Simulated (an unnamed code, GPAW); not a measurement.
# Work function of a 7-layer slab of Pt(111) at several levels

How far do functional and basis move the work function of a 7-layer slab of Pt(111)?

Calculated with GPAW 26.7.0 and the unnamed code; unnamed-code plane waves; slab in vacuum with a dipole correction, relaxation, in the first sound run; inputs show where later runs differ.

## (1) Starting point

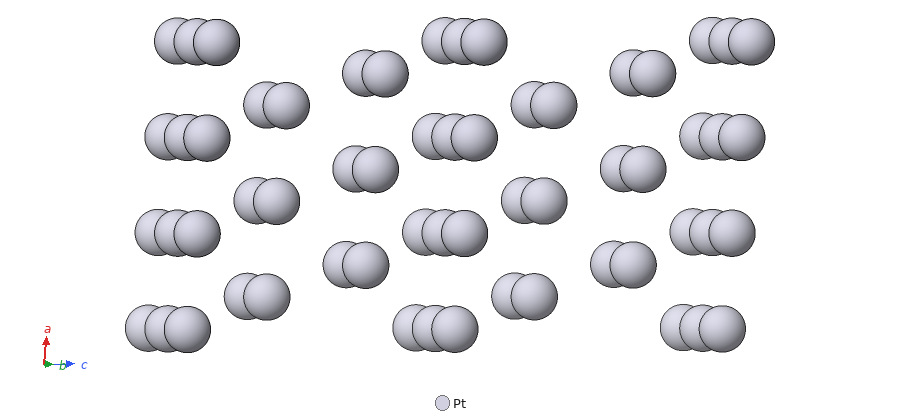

Start, viewed from the side, with the c axis across the page; platinum light grey. 3×2×1 cells are drawn. Some periodic images of atoms are drawn too.

The cell holds 7 atoms: 7 Pt. Cell: a = 2.772 Å, b = 2.772 Å, c = 27.579 Å, α = 90.0°, β = 90.0°, γ = 60.0°. Vacuum lies along c.

## (2) Relaxation

The atoms are relaxed first, since the surface dipole, and with it the work function, follows the positions of the outer layers. The lowest 3 atoms are held at bulk positions and keep their forces.

File input.yaml:

```yaml
crystal:
  lattice:
    - [2.7718585823, 0.0, 0.0]
    - [1.3859292911, 2.4004999479, 0.0]
    - [0.0, 0.0, 27.5792783313]
  atoms:
    - { symbol: Pt, position: [0.0, 0.0, 0.253813748] }
    - { symbol: Pt, position: [0.3333333333, 0.3333333333, 0.335875832] }
    - { symbol: Pt, position: [0.6666666667, 0.6666666667, 0.417937916] }
    - { symbol: Pt, position: [0.0, 0.0, 0.5] }
    - { symbol: Pt, position: [0.3333333333, 0.3333333333, 0.582062084] }
    - { symbol: Pt, position: [0.6666666667, 0.6666666667, 0.664124168] }
    - { symbol: Pt, position: [0.0, 0.0, 0.746186252] }
kpoints:
  mp_grid: { grid: [13, 13, 1] }
hamiltonian:
  xc: pbe
scf:
  occupations: { method: fermi_dirac, width: 0.1 }
efield:
  axis: 3
  dipole_correction: true
  ramp_width: 0.05
relax:
  f_tol: 0.02
  max_steps: 60
  constraints: [{ sites: [0, 1, 2] }]
output:
  write_potential: true
  write_density: true
  volumetric_format: npy
```

On the command line:

```bash
> dft run input.yaml --threads 4 --pin off --max-ram 8192MiB --backend cpu --events-out ev --progress --plain --runs-dir out
```

Numbers of over 12 decimals in the logs are rounded to 6 here.

The program printed:

```text
Engine: dft, aarch64-unknown-linux-gnu
Pseudopotentials: kind: paw
Pseudopotential: Pt, paw, valence charge 18, recommended cutoff 420 eV (normal), Pt.paw
Functional definition: PBE
  parameter kappa = 0.804
  parameter beta = 0.066725
  exchange = pbe_x(kappa = kappa, mu = beta*pi^2/3)
  correlation = pbe_c(beta = beta)
Crystal: 7 atoms, lattice volume = 183.508 Å³
Basis set: ecut = 420 eV, 3609 PW (Γ), exchange–correlation on 40×40×384 points (8 copies of the dense FFT grid, shifted against one another)
Bands: 76, of which v1, the nominal top of the filled ones, is band 63 counted from 1 (62 counted from 0)
Symmetry: 6 space group operations
k-points: 21 of 169 (time reversal used)
Non-local potential: Pt, projectors of the file, l = 0: 3, l = 1: 2, l = 2: 2, l = 3: 1
PAW form: soft (Blöchl's): semilocal exchange-correlation on the pseudo side does not see the compensation charge
PAW one-centre angular grid: Pt, 590 points (default); XC on 64 Gauss nodes
Initial density: superposition of atomic densities (neutral atoms: chi_scale 0, normalization atom), corrected by the library's trained network
Initial wavefunctions: pseudopotential atomic-orbital guess
Functional: x = pbe(κ = 0.804, μ = 0.219515), c = pbe(β = 0.066725)
SCF iter   1: F=—  HF=-87660.069608 eV  |F-HF|=—  |Δ(HF+E_count)|=         —  Δρ=1.56e-2  dr2=8.99e0  ethr=1.77e-3  p=0.000 e·Å  D=1.32e-13 V/Å  ΔV_dip=-0.00 eV  dr2_dipole=1.33e-7  V_vac-E_F(+/−)=5.11/5.11 eV  ⟨swp⟩=8.0  Hψ=6848  notcnv=0  defer=23
efield: sawtooth ramp at fractional position 0.9750 (placed from the atoms, in the widest stretch of the axis that holds none; the zero of the levels goes with the place), width 0.0500; the density the first Hamiltonian is built on has a dipole p = 0.000 e·Å; the dipole correction subtracts the counter field D = 1.32e-13 V/Å, which shifts the + side's vacuum level by -0.00 eV against the − side's; the planar-averaged density in the ramp window peaks in size at 6.5e-5 e/Å³
preconditioner: auto → LDOS  [metal: Δε(μ)=0.034 eV  Ē_g=7.910 eV  σ=0.100 eV  W_gap=0.08  n_scr=22 (ndim 8)  ℏωp=22.9 eV  f_vac=0.390  D(μ)=13.20/eV (n_scr^D=156)  β→1.0]
SCF iter   2: F=—  HF=-87660.004023 eV  |F-HF|=—  |Δ(HF+E_count)|=   6.56e-2  Δρ=4.19e-3  dr2=4.25e-1  ethr=1.77e-3  p=0.000 e·Å  D=1.16e-5 V/Å  ΔV_dip=-0.00 eV  dr2_dipole=2.14e-8  V_vac-E_F(+/−)=5.62/5.62 eV  ⟨swp⟩=1.9  Hψ=1902  notcnv=0  defer=37
SCF iter   3: F=—  HF=-87660.004682 eV  |F-HF|=—  |Δ(HF+E_count)|=   6.59e-4  Δρ=2.23e-3  dr2=2.36e-2  ethr=3.37e-4  p=0.000 e·Å  D=2.41e-6 V/Å  ΔV_dip=-0.00 eV  dr2_dipole=4.21e-9  V_vac-E_F(+/−)=5.59/5.59 eV  ⟨swp⟩=1.6  Hψ=1580  notcnv=0  defer=41
SCF iter   4: F=—  HF=-87660.000501 eV  |F-HF|=—  |Δ(HF+E_count)|=   4.18e-3  Δρ=3.06e-4  dr2=3.98e-4  ethr=1.87e-5  p=0.000 e·Å  D=2.54e-6 V/Å  ΔV_dip=-0.00 eV  dr2_dipole=1.48e-9  V_vac-E_F(+/−)=5.66/5.66 eV  ⟨swp⟩=2.0  Hψ=2304  notcnv=0  defer=41
SCF iter   5: F=—  HF=-87660.001011 eV  |F-HF|=—  |Δ(HF+E_count)|=   5.10e-4  Δρ=1.63e-4  dr2=7.86e-5  ethr=3.16e-7  p=0.000 e·Å  D=1.74e-6 V/Å  ΔV_dip=-0.00 eV  dr2_dipole=3.63e-9  V_vac-E_F(+/−)=5.66/5.66 eV  ⟨swp⟩=3.1  Hψ=3487  notcnv=0  defer=40
SCF iter   6: F=—  HF=-87660.001008 eV  |F-HF|=—  |Δ(HF+E_count)|=   3.03e-6  Δρ=6.82e-5  dr2=4.08e-5  ethr=6.24e-8  p=0.000 e·Å  D=5.82e-7 V/Å  ΔV_dip=-0.00 eV  dr2_dipole=6.34e-10  V_vac-E_F(+/−)=5.66/5.66 eV  ⟨swp⟩=2.2  Hψ=2334  notcnv=0  defer=40
SCF iter   7: F=-87660.000999 eV  HF=-87660.001007 eV  |F-HF|=7.93e-6  |Δ(HF+E_count)|=   8.95e-7  Δρ=4.51e-5  dr2=8.89e-6  ethr=7.94e-9  p=0.000 e·Å  D=1.19e-7 V/Å  ΔV_dip=-0.00 eV  dr2_dipole=1.25e-11  V_vac-E_F(+/−)=5.66/5.66 eV  ⟨swp⟩=11.3  Hψ=14414  notcnv=0
SCF 1 converged in 7 iterations: F = -87660.000999 eV  dr2 = 8.89e-6
  greatest PAW one-centre occupation: 1.000 electrons in one spin orbital (limit 2), on the Pt atom at site 2 (counted from 0), in its partial waves of l = 0
relax step   1: F+E_penalty+E_count = -87660.00099886 eV  Δ(F+E_penalty+E_count) = +0.000e0 eV  max|allowed force component| = 5.563e-1 eV/Å  Δτ_max = 0.0000 Å  (7 SCF iters, dr2 threshold 1.00e-5 eV, accepted)
Initial density: handed on by an earlier stage of this run
Initial wavefunctions: those handed on with the density
iter 1 solved again at ethr=7.62e-4 eV; its pass at ethr=3.10e-3 eV (dr2=9.60e-1 eV) is discarded
SCF iter   1: F=—  HF=-87660.082951 eV  |F-HF|=—  |Δ(HF+E_count)|=         —  Δρ=1.19e-2  dr2=1.00e0  ethr=7.62e-4  p=-0.000 e·Å  D=-1.36e-6 V/Å  ΔV_dip=0.00 eV  dr2_dipole=7.28e-1  V_vac-E_F(+/−)=5.68/5.68 eV  ⟨swp⟩=1.3  Hψ=5871  notcnv=0  defer=43
efield: sawtooth ramp at fractional position 0.9750 (handed on by an earlier solve), width 0.0500; the density the first Hamiltonian is built on has a dipole p = -0.000 e·Å; the dipole correction subtracts the counter field D = -1.36e-6 V/Å, which shifts the + side's vacuum level by +0.00 eV against the − side's; the planar-averaged density in the ramp window peaks in size at 4.9e-6 e/Å³
preconditioner: auto → LDOS  [metal: Δε(μ)=0.002 eV  Ē_g=7.898 eV  σ=0.100 eV  W_gap=0.01  n_scr=22 (ndim 8)  ℏωp=22.9 eV  f_vac=0.383  D(μ)=13.20/eV (n_scr^D=156)  β→1.0]
SCF iter   2: F=—  HF=-87660.070170 eV  |F-HF|=—  |Δ(HF+E_count)|=   1.28e-2  Δρ=5.71e-3  dr2=1.41e-1  ethr=7.62e-4  p=0.003 e·Å  D=2.93e-3 V/Å  ΔV_dip=-0.08 eV  dr2_dipole=3.87e-3  V_vac-E_F(+/−)=5.58/5.66 eV  ⟨swp⟩=2.0  Hψ=2570  notcnv=0  defer=43
SCF iter   3: F=—  HF=-87660.050570 eV  |F-HF|=—  |Δ(HF+E_count)|=   1.96e-2  Δρ=2.68e-3  dr2=3.95e-2  ethr=1.12e-4  p=-0.004 e·Å  D=-4.34e-3 V/Å  ΔV_dip=0.12 eV  dr2_dipole=1.79e-3  V_vac-E_F(+/−)=5.78/5.66 eV  ⟨swp⟩=2.8  Hψ=2684  notcnv=0  defer=43
SCF iter   4: F=—  HF=-87660.044111 eV  |F-HF|=—  |Δ(HF+E_count)|=   6.46e-3  Δρ=7.35e-4  dr2=9.47e-4  ethr=3.13e-5  p=-0.002 e·Å  D=-2.15e-3 V/Å  ΔV_dip=0.06 eV  dr2_dipole=2.78e-5  V_vac-E_F(+/−)=5.72/5.66 eV  ⟨swp⟩=2.5  Hψ=2436  notcnv=0  defer=43
SCF iter   5: F=—  HF=-87660.044200 eV  |F-HF|=—  |Δ(HF+E_count)|=   8.93e-5  Δρ=2.00e-4  dr2=2.89e-4  ethr=7.52e-7  p=-0.002 e·Å  D=-2.05e-3 V/Å  ΔV_dip=0.06 eV  dr2_dipole=2.42e-5  V_vac-E_F(+/−)=5.71/5.66 eV  ⟨swp⟩=2.9  Hψ=2853  notcnv=0  defer=58
SCF iter   6: F=—  HF=-87660.044194 eV  |F-HF|=—  |Δ(HF+E_count)|=   5.83e-6  Δρ=1.09e-4  dr2=8.53e-5  ethr=2.29e-7  p=-0.002 e·Å  D=-2.10e-3 V/Å  ΔV_dip=0.06 eV  dr2_dipole=8.67e-6  V_vac-E_F(+/−)=5.71/5.66 eV  ⟨swp⟩=2.3  Hψ=2244  notcnv=0  defer=58
[...]
SCF iter   4: F=—  HF=-87660.057546 eV  |F-HF|=—  |Δ(HF+E_count)|=   1.52e-4  Δρ=2.26e-4  dr2=2.54e-4  ethr=2.08e-6  p=-0.002 e·Å  D=-1.63e-3 V/Å  ΔV_dip=0.05 eV  dr2_dipole=4.02e-5  V_vac-E_F(+/−)=5.70/5.66 eV  ⟨swp⟩=3.1  Hψ=2876  notcnv=0  defer=61
SCF iter   5: F=—  HF=-87660.057527 eV  |F-HF|=—  |Δ(HF+E_count)|=   1.92e-5  Δρ=7.24e-5  dr2=8.63e-5  ethr=2.01e-7  p=-0.002 e·Å  D=-1.80e-3 V/Å  ΔV_dip=0.05 eV  dr2_dipole=2.46e-5  V_vac-E_F(+/−)=5.71/5.66 eV  ⟨swp⟩=2.2  Hψ=2125  notcnv=0  defer=61
SCF iter   6: F=—  HF=-87660.057528 eV  |F-HF|=—  |Δ(HF+E_count)|=   1.43e-6  Δρ=3.69e-5  dr2=1.41e-5  ethr=6.85e-8  p=-0.002 e·Å  D=-1.84e-3 V/Å  ΔV_dip=0.05 eV  dr2_dipole=8.91e-6  V_vac-E_F(+/−)=5.71/5.66 eV  ⟨swp⟩=1.0  Hψ=1536  notcnv=0  defer=61
SCF iter   7: F=-87660.057527 eV  HF=-87660.057528 eV  |F-HF|=6.85e-7  |Δ(HF+E_count)|=   5.57e-7  Δρ=1.05e-5  dr2=7.65e-7  ethr=4.92e-9  p=-0.002 e·Å  D=-1.83e-3 V/Å  ΔV_dip=0.05 eV  dr2_dipole=4.63e-8  V_vac-E_F(+/−)=5.71/5.66 eV  ⟨swp⟩=12.3  Hψ=13611  notcnv=0
SCF 3 converged in 7 iterations: F = -87660.057527 eV  dr2 = 7.65e-7
relax step   3: F+E_penalty+E_count = -87660.05752726 eV  Δ(F+E_penalty+E_count) = -1.335e-2 eV  max|allowed force component| = 2.492e-2 eV/Å  Δτ_max = 0.0887 Å  (7 SCF iters, dr2 threshold 6.20e-6 eV, accepted)
SCF iter   1: F=—  HF=-87660.057859 eV  |F-HF|=—  |Δ(HF+E_count)|=         —  Δρ=1.33e-3  dr2=3.46e-3  ethr=2.98e-5  p=-0.002 e·Å  D=-1.83e-3 V/Å  ΔV_dip=0.05 eV  dr2_dipole=1.39e-3  V_vac-E_F(+/−)=5.71/5.66 eV  ⟨swp⟩=3.0  Hψ=2993  notcnv=0  defer=61
efield: sawtooth ramp at fractional position 0.9750 (handed on by an earlier solve), width 0.0500; the density the first Hamiltonian is built on has a dipole p = -0.002 e·Å; the dipole correction subtracts the counter field D = -1.83e-3 V/Å, which shifts the + side's vacuum level by +0.05 eV against the − side's; the planar-averaged density in the ramp window peaks in size at 2.8e-6 e/Å³
preconditioner: auto → LDOS  [metal: Δε(μ)=0.009 eV  Ē_g=7.879 eV  σ=0.100 eV  W_gap=0.02  n_scr=22 (ndim 8)  ℏωp=22.9 eV  f_vac=0.381  D(μ)=13.45/eV (n_scr^D=168)  β→1.0]
SCF iter   2: F=—  HF=-87660.057641 eV  |F-HF|=—  |Δ(HF+E_count)|=   2.18e-4  Δρ=5.75e-4  dr2=1.36e-3  ethr=2.75e-6  p=-0.001 e·Å  D=-1.30e-3 V/Å  ΔV_dip=0.04 eV  dr2_dipole=6.03e-4  V_vac-E_F(+/−)=5.69/5.66 eV  ⟨swp⟩=2.9  Hψ=2855  notcnv=0  defer=61
SCF iter   3: F=—  HF=-87660.057388 eV  |F-HF|=—  |Δ(HF+E_count)|=   2.53e-4  Δρ=1.95e-4  dr2=1.66e-4  ethr=1.08e-6  p=-0.002 e·Å  D=-2.02e-3 V/Å  ΔV_dip=0.06 eV  dr2_dipole=2.12e-5  V_vac-E_F(+/−)=5.71/5.66 eV  ⟨swp⟩=2.1  Hψ=2492  notcnv=0  defer=61
SCF iter   4: F=—  HF=-87660.057370 eV  |F-HF|=—  |Δ(HF+E_count)|=   1.74e-5  Δρ=4.97e-5  dr2=1.88e-5  ethr=1.31e-7  p=-0.002 e·Å  D=-1.81e-3 V/Å  ΔV_dip=0.05 eV  dr2_dipole=4.78e-7  V_vac-E_F(+/−)=5.71/5.66 eV  ⟨swp⟩=2.9  Hψ=2541  notcnv=0  defer=61
SCF iter   5: F=—  HF=-87660.057773 eV  |F-HF|=—  |Δ(HF+E_count)|=   4.03e-4  Δρ=1.85e-5  dr2=3.26e-6  ethr=1.49e-8  p=-0.002 e·Å  D=-1.85e-3 V/Å  ΔV_dip=0.05 eV  dr2_dipole=3.05e-11  V_vac-E_F(+/−)=5.71/5.66 eV  ⟨swp⟩=2.0  Hψ=2290  notcnv=0  defer=61
SCF iter   6: F=—  HF=-87660.057773 eV  |F-HF|=—  |Δ(HF+E_count)|=   3.63e-8  Δρ=1.09e-5  dr2=1.26e-6  ethr=2.59e-9  p=-0.002 e·Å  D=-1.85e-3 V/Å  ΔV_dip=0.05 eV  dr2_dipole=1.05e-9  V_vac-E_F(+/−)=5.71/5.66 eV  ⟨swp⟩=1.8  Hψ=1807  notcnv=0  defer=61
SCF iter   7: F=—  HF=-87660.057773 eV  |F-HF|=—  |Δ(HF+E_count)|=   2.36e-9  Δρ=4.40e-6  dr2=2.10e-7  ethr=1.00e-9  p=-0.002 e·Å  D=-1.86e-3 V/Å  ΔV_dip=0.05 eV  dr2_dipole=1.25e-8  V_vac-E_F(+/−)=5.71/5.66 eV  ⟨swp⟩=1.6  Hψ=1833  notcnv=0  defer=61
SCF iter   8: F=-87660.057773 eV  HF=-87660.057773 eV  |F-HF|=4.28e-9  |Δ(HF+E_count)|=   8.88e-9  Δρ=1.46e-6  dr2=8.51e-9  ethr=7.94e-11  p=-0.002 e·Å  D=-1.86e-3 V/Å  ΔV_dip=0.05 eV  dr2_dipole=1.01e-9  V_vac-E_F(+/−)=5.71/5.66 eV  ⟨swp⟩=10.4  Hψ=11382  notcnv=0
SCF 4 converged in 8 iterations: F = -87660.057773 eV  dr2 = 8.51e-9
relax step   4: F+E_penalty+E_count = -87660.05777305 eV  Δ(F+E_penalty+E_count) = -2.458e-4 eV  max|allowed force component| = 9.780e-4 eV/Å  Δτ_max = 0.0145 Å  (8 SCF iters, accepted)
NSCF: frozen V_eff on 21 k-points
the band table was solved once a step of the walk had ended and its energy, with any forces and stress, was formed, with the checks that follow a solve (7920 applications of the Hamiltonian). They found nothing against the state; the energy, forces and stress were not computed again (output.eigenvalues in the input reference)
WARN: The output density's exchange-correlation potential varies sharply where the density is thin. Do not read a vacuum level from v_tot or v_xc, or from such a field of the output density. On a cell that repeats whose density bears no net charge and no dipole along the vacuum's axis use v_es (v_loc + v_h of the components); under efield.dipole_correction with no amplitude use v_es + v_field, which holds any externa [...]
SCF converged after 8 iterations
Free energy (F): -87660.057773 eV
Harris-Foulkes:  -87660.057773 eV  (|F-HF|=4.28e-9)
Internal energy: -87659.635797 eV  (E = F + TS)
E sigma→0 (E₀):  -87659.846785 eV
Entropy (-TS):   -0.421976 eV (-60.282 meV/atom)
Fermi energy:    11.000255 eV
Dipole field:    D = -0.001903 V/Å  (p = -0.001930 e·Å, saw-weighted, corrected)
Work function:   Φ+ = 5.7097 eV   Φ− = 5.6572 eV
Levels:          The Fermi level and band energies are counted from a zero that moves with the ramp; work functions are not
--- Per-component energies (eV) ---
  E_band       = -2430.393556
  E_kinetic    = 4459.923409
  E_local      = -183912.649447  (includes V_loc(G=0)·N_el)
  E_nonlocal   = 1399.732633
  E_hartree    = 89879.349981
  E_xc         = -1830.204081
  E_vxc        = -2116.699958  (∫ρ·V_xc dr)
  E_paw        = -66178.008652  (= ΣΔE_a)
  E_vpaw       = -2019.439998  (= ΣTr[D̂ρ^β])
  E_aug_tail   = 0.001432  (compensation charges beyond the density's cutoff)
  E_efield     = 0.000002  (sawtooth field / dipole correction)
  E_vefield    = 0.021550  (∫n·V_field dr)
  E_ewald      = 68522.218928
  E_smearing   = -0.421976  (= −TS)
  E_closure    = 0.000000  (closes the sum)
  Σ components = -87660.057773   (vs F -87660.057773, Δ=0.00e0)
--- Forces (eV/Å), atoms counted from 1 ---
  atom   1  Pt    -0.00000000    -0.00000000    -0.54731395
  atom   2  Pt     0.00000000     0.00000000     0.16963743
  atom   3  Pt     0.00000000     0.00000000     0.37484446
  atom   4  Pt    -0.00000000     0.00000000     0.00091869
  atom   5  Pt    -0.00000000     0.00000000     0.00032999
  atom   6  Pt     0.00000000    -0.00000000     0.00097797
  atom   7  Pt    -0.00000000     0.00000000     0.00063781
  max |Σ_I F_I| component: 3.24e-5 eV/Å
--- Band table (eV; the first three rows and the last of 21) ---
  k-point 0: bands = [... 59 lower, 9.6318, 9.6318, 9.9736, 9.9736, 10.4095, 10.4095, 10.8169, 10.8169, ... 9 higher]
  k-point 1: bands = [... 59 lower, 9.6584, 9.6662, 9.9230, 9.9806, 10.0631, 10.3927, 10.4128, 10.8232, ... 9 higher]
  k-point 2: bands = [... 59 lower, 9.3304, 9.5489, 9.6676, 9.9863, 10.1078, 10.4131, 10.8360, 10.9061, ... 9 higher]
  k-point 20: bands = [... 59 lower, 10.7369, 10.7696, 10.7993, 10.9791, 14.8200, 15.2934, 15.9860, 16.1476, ... 9 higher]
--- Relaxed structure (4 steps of the walk, 4 accepted, 0 SCFs on fresh bases) ---
  F+E_penalty+E_count = -87660.05777305 eV   max|allowed force component| = 9.780e-4 eV/Å
  atoms:
    - { symbol: Pt, position: [0.0, 0.0, 0.253813748] }
    - { symbol: Pt, position: [0.333333, 0.333333, 0.335875832] }
    - { symbol: Pt, position: [0.666667, 0.666667, 0.417938] }
    - { symbol: Pt, position: [4.659305359091114e-19, 1.2729458969642281e-18, 0.502192] }
    - { symbol: Pt, position: [0.333333, 0.333333, 0.586475] }
    - { symbol: Pt, position: [0.666667, 0.666667, 0.670696] }
    - { symbol: Pt, position: [2.0466978390200666e-18, 5.591682484219815e-18, 0.755814] }
```

It took 34 s on 4 threads of Arm Neoverse V1, shared host; peak memory 0.69 GiB; 2.2 min of CPU time.

The steps of the relaxation:

```csv
step,energy less that of the first step (eV),largest force component (eV/Å)
1,0.0000,0.5563
2,-0.0432,0.3151
3,-0.0565,0.0249
4,-0.0568,0.0010
```

The run keeps the 6 symmetry operations that it works with, so distortions that break them were not tested.

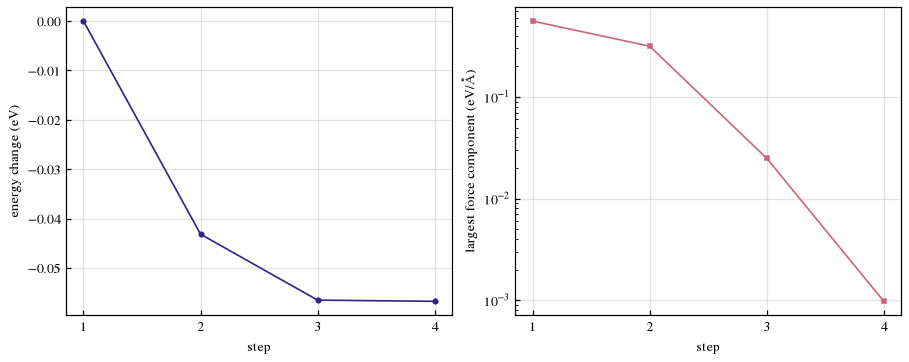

Energy and largest force along the relaxation.

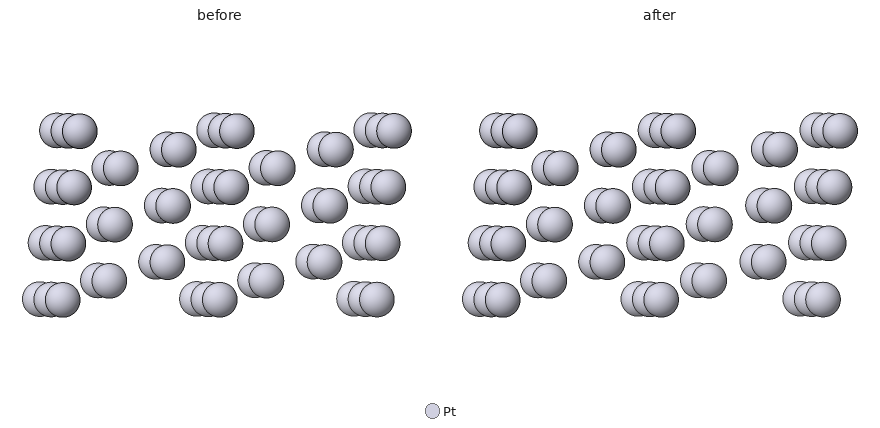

Before and after, at one scale.

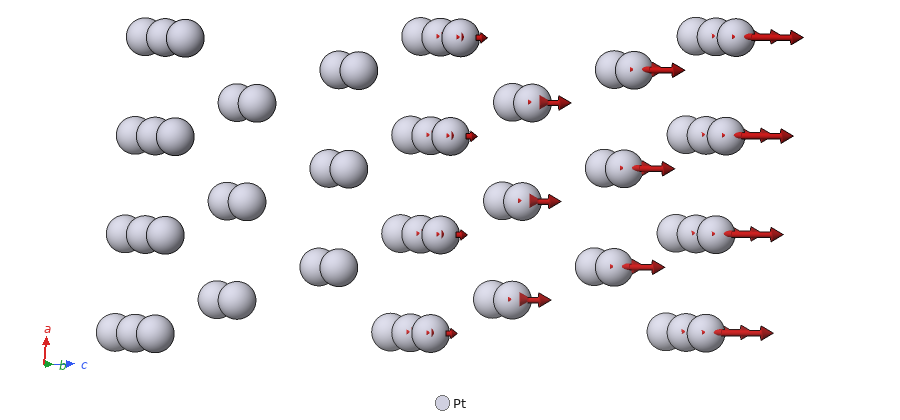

Displacements in the relaxation, exaggerated; the longest in the cell stands for 0.27 Å. 3×2×1 cells are drawn. Some periodic images of atoms are drawn too.

The atoms that moved most (Å):

```
atom     dx     dy     dz  length
 Pt7  0.000  0.000  0.266   0.266
 Pt6  0.000  0.000  0.181   0.181
 Pt5  0.000  0.000  0.122   0.122
 Pt4  0.000  0.000  0.060   0.060
```

Numbers from this step:

* free energy: -87660.0578 eV
* smearing term TS: 0.4220 eV
* symmetry operations: 6
* upper work function: 5.710 eV
* lower work function: 5.657 eV
* dipole along the normal: -0.001930 e·Å
* dipole field: -0.001903 V/Å
* vacuum level above: 16.71 eV
* vacuum level below: 16.66 eV

[end of part 1 of 4]

[Logs are printed without paths, hosts, clocks, repeated set-up lines and the standing remarks that a program may print on its own settings, such as how far it seeks lower states.]

[Hosts, paths, dates, database ids (printed as entryN), source tags and the programs' standing remarks are cut or masked in the printed files.]
